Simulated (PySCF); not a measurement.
## Spin–spin coupling calculation of C5H6F2S

The run: spin–spin coupling calculation of C5H6F2S. Method and program: PBE0/6-31G* indirect spin-spin coupling, non-relativistic, gas phase (PySCF 2.14.0).

The geometry comes from this level: GFN2-xTB. It belongs to a series of runs on one base structure; here: PBE0/6-31G*; grid level 3; aux def2-qzvpp-jkfit. Figures and captions count atoms from 1; the log counts them from 0 in places.

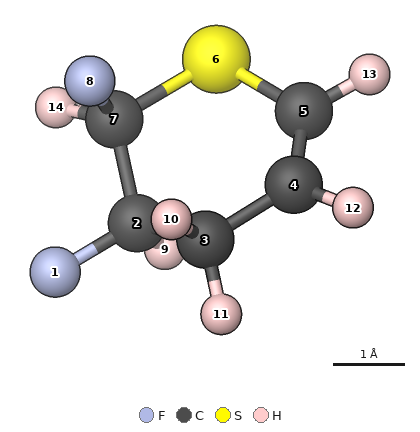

The structure as given in the input (ball-and-stick view, seen at a tilt; atoms are numbered from 1 in the order of the input).

### Input file
```
{"job": {"kind": "j", "xc": "PBE0", "basis": "6-31G*", "grid": 3, "scf": {"aux": "def2-qzvpp-jkfit"}}, "charge": 0, "multiplicity": 1}
F     -0.864092    -2.274843    -0.035937
C     -0.485849    -1.032405    -0.497252
C      0.904458    -0.688559     0.017079
C      1.330255     0.677986    -0.421017
C      0.523200     1.639177    -0.845154
S     -1.227209     1.551458    -0.961209
C     -1.510554     0.004042    -0.048597
F     -1.413067     0.231366     1.295086
H     -0.506840    -1.092508    -1.593105
H      0.897284    -0.744802     1.111237
H      1.613367    -1.435755    -0.344857
H      2.389599     0.880126    -0.360058
H      0.885530     2.604084    -1.158098
H     -2.536761    -0.319840    -0.249978
```

The first line tells a small driver script what to run in PySCF; the rest is the geometry in Å.

Machine: 1 CPU thread, shared host.

Launched with:
```bash
OMP_NUM_THREADS=1 python <driver script> task.json out
```

### What the program printed
```
final grid: 176848 points
cycle   1  E = -791.3149502958  dE =  1.211e+00  |g| = 7.074e-01  |ddm| = 3.696e+00
cycle   2  E = -791.2206456258  dE =  9.430e-02  |g| = 1.047e+00  |ddm| = 1.328e+00
cycle   3  E = -791.4055130893  dE = -1.849e-01  |g| = 7.148e-02  |ddm| = 8.444e-01
cycle   4  E = -791.4066197976  dE = -1.107e-03  |g| = 2.704e-02  |ddm| = 1.054e-01
cycle   5  E = -791.4067921808  dE = -1.724e-04  |g| = 6.731e-03  |ddm| = 3.545e-02
cycle   6  E = -791.4068026723  dE = -1.049e-05  |g| = 2.450e-03  |ddm| = 1.100e-02
cycle   7  E = -791.4068041383  dE = -1.466e-06  |g| = 6.396e-04  |ddm| = 2.846e-03
cycle   8  E = -791.4068042421  dE = -1.038e-07  |g| = 2.061e-04  |ddm| = 9.324e-04
cycle   9  E = -791.4068042537  dE = -1.159e-08  |g| = 4.909e-05  |ddm| = 2.710e-04
cycle  10  E = -791.4068042543  dE = -5.957e-10  |g| = 1.459e-05  |ddm| = 6.580e-05
converged SCF energy = -791.4068042543

Indirect spin-spin couplings (Hz)
  i      j    bonds     total        FC       PSO       DSO        SD
  0 F    1 C    1   -207.706  -248.609    23.183     1.108    16.612
  0 F    2 C    2     24.815    25.564    -1.540     0.092     0.699
  0 F    3 C    3     11.941    11.601     0.051    -0.241     0.529
  0 F    4 C    4     -1.796    -1.338    -0.267    -0.251     0.060
  0 F    5 S    3     -0.382    -1.176    -0.778    -0.075     1.648
  0 F    6 C    2     21.616    23.035    -1.900     0.228     0.253
  0 F    7 F    3    -15.623    -7.351    -6.150     0.043    -2.165
  0 F    8 H    2     47.309    44.565     6.585    -0.377    -3.463
  0 F    9 H    3      7.626     7.186     0.568     0.341    -0.469
  0 F   10 H    3      2.615     1.976     0.896     0.124    -0.382
  0 F   11 H    4      3.286     3.780     0.645    -1.213     0.075
  0 F   12 H    5      1.930     2.973     0.339    -1.361    -0.020
  0 F   13 H    3     11.257    10.485     0.677     0.506    -0.411
  1 C    2 C    1     53.747    54.324    -0.907     0.329         -
  1 C    3 C    2     -0.355    -0.356    -0.087     0.087         -
  1 C    4 C    3      5.581     5.628    -0.119     0.072         -
  1 C    5 S    2      0.420     0.492    -0.091     0.018         -
  1 C    6 C    1     57.080    57.745    -1.059     0.394         -
  1 C    7 F    2     22.659    20.909    -0.011     0.218     1.543
  1 C    8 H    1    168.177   167.275    -0.616     1.517         -
  1 C    9 H    2     -6.548    -6.605    -0.151     0.208         -
  1 C   10 H    2     -4.229    -4.184    -0.199     0.154         -
  1 C   11 H    3      5.959     6.018     0.224    -0.283         -
  1 C   12 H    4     -1.146    -1.025     0.159    -0.280         -
  1 C   13 H    2     -2.438    -2.439    -0.173     0.173         -
  2 C    3 C    1     57.056    57.690    -0.903     0.269         -
  2 C    4 C    2     -3.060    -2.787    -0.283     0.010         -
  2 C    5 S    3      0.137     0.206    -0.068    -0.001         -
  2 C    6 C    2     -1.959    -2.058     0.014     0.085         -
  2 C    7 F    3      3.472     4.257    -1.075     0.196     0.093
  2 C    8 H    2     -0.764    -0.756    -0.076     0.067         -
  2 C    9 H    1    151.662   149.981     0.512     1.169         -
  2 C   10 H    1    153.154   151.423     0.644     1.087         -
  2 C   11 H    2      1.478     1.572     0.028    -0.121         -
  2 C   12 H    3      7.373     7.625     0.155    -0.407         -
  2 C   13 H    3      2.421     2.542     0.271    -0.392         -
  3 C    4 C    1     95.411   102.755    -7.587     0.243         -
  3 C    5 S    2     -1.325    -0.335    -0.985    -0.006         -
  3 C    6 C    3      3.046     3.061    -0.067     0.053         -
  3 C    7 F    4      2.541     3.222    -0.663     0.060    -0.077
  3 C    8 H    3      0.509     0.469    -0.102     0.142         -
  3 C    9 H    2    -11.400   -11.520     0.063     0.058         -
  3 C   10 H    2     -8.623    -8.575    -0.049     0.001         -
  3 C   11 H    1    165.050   163.885     0.157     1.007         -
  3 C   12 H    2     -4.163    -2.765    -1.026    -0.372         -
  3 C   13 H    4     -0.609    -0.353     0.129    -0.385         -
  4 C    5 S    1    -11.538    -9.939    -1.650     0.051         -
  4 C    6 C    2     -1.369    -1.419    -0.003     0.053         -
  4 C    7 F    3     -3.794    -3.183    -0.354     0.029    -0.286
  4 C    8 H    4     -0.342    -0.372    -0.139     0.170         -
  4 C    9 H    3     10.141    10.252     0.063    -0.174         -
  4 C   10 H    3      7.636     7.765     0.213    -0.342         -
  4 C   11 H    2     -0.748     0.641    -1.085    -0.304         -
  4 C   12 H    1    178.635   177.682    -0.132     1.086         -
  4 C   13 H    3      4.705     5.028     0.121    -0.444         -
  5 S    6 C    1     -8.701    -7.466    -1.300     0.064         -
  5 S    7 F    2     25.150    12.246     6.249     0.006     6.648
  5 S    8 H    3      0.041     0.076    -0.093     0.058         -
  5 S   11 H    3      1.694     2.077    -0.262    -0.121         -
  5 S   12 H    2      9.366     9.668    -0.265    -0.036         -
  5 S   13 H    2      6.402     6.697    -0.298     0.004         -
  6 C    7 F    1   -237.504  -257.084     6.958     1.207    11.414
  6 C    8 H    2      5.206     5.050    -0.150     0.306         -
  6 C    9 H    3      1.920     1.836    -0.075     0.159         -
  6 C   10 H    3      4.573     4.641     0.250    -0.318         -
  6 C   11 H    4     -0.861    -0.711     0.154    -0.304         -
  6 C   12 H    3      5.024     5.332     0.086    -0.394         -
  6 C   13 H    1    176.918   175.982    -0.593     1.529         -
  7 F    8 H    3     16.600    18.378     0.090    -1.749    -0.119
  7 F    9 H    4      5.916     5.853    -1.644     1.661     0.047
  7 F   10 H    4      5.482     6.076     0.747    -1.204    -0.138
  7 F   11 H    5     -2.183    -1.400     0.276    -0.877    -0.182
  7 F   12 H    4      1.261     1.898     0.566    -1.076    -0.126
  7 F   13 H    2     49.508    47.921     4.926    -0.299    -3.040
  8 H    9 H    3     10.273    11.226     1.461    -2.414         -
  8 H   10 H    3      4.766     4.776    -0.254     0.244         -
  8 H   11 H    4     -0.907    -0.498     0.648    -1.057         -
  8 H   12 H    5     -0.379     0.122     0.469    -0.970         -
  8 H   13 H    3      0.702     0.645    -0.100     0.158         -
  9 H   10 H    2    -20.384   -19.836     0.960    -1.508         -
  9 H   11 H    3      3.170     3.512     0.337    -0.680         -
  9 H   12 H    4     -4.896    -4.254     0.814    -1.455         -
  9 H   13 H    4     -1.160    -0.584     0.937    -1.513         -
 10 H   11 H    3      6.561     6.607    -0.126     0.079         -
 10 H   12 H    4     -2.662    -2.027     0.893    -1.527         -
 10 H   13 H    4      0.197     0.851     1.143    -1.796         -
 11 H   12 H    3     10.515    10.939    -0.171    -0.253         -
 11 H   13 H    5     -0.414     0.368     1.033    -1.814         -
 12 H   13 H    4      0.435     1.505     0.932    -2.002         -
```

### Key numbers

- outcome: converged
- total energy: −791.406804 hartree
- HOMO: −6.39 eV
- LUMO: 0.33 eV
- dipole moment: 1.79 D
- wall time: 73 s
- peak memory: 0.81 GiB

### Notes

Settings chosen away from the usual ones: PBE0/6-31G*; grid level 3; aux def2-qzvpp-jkfit.
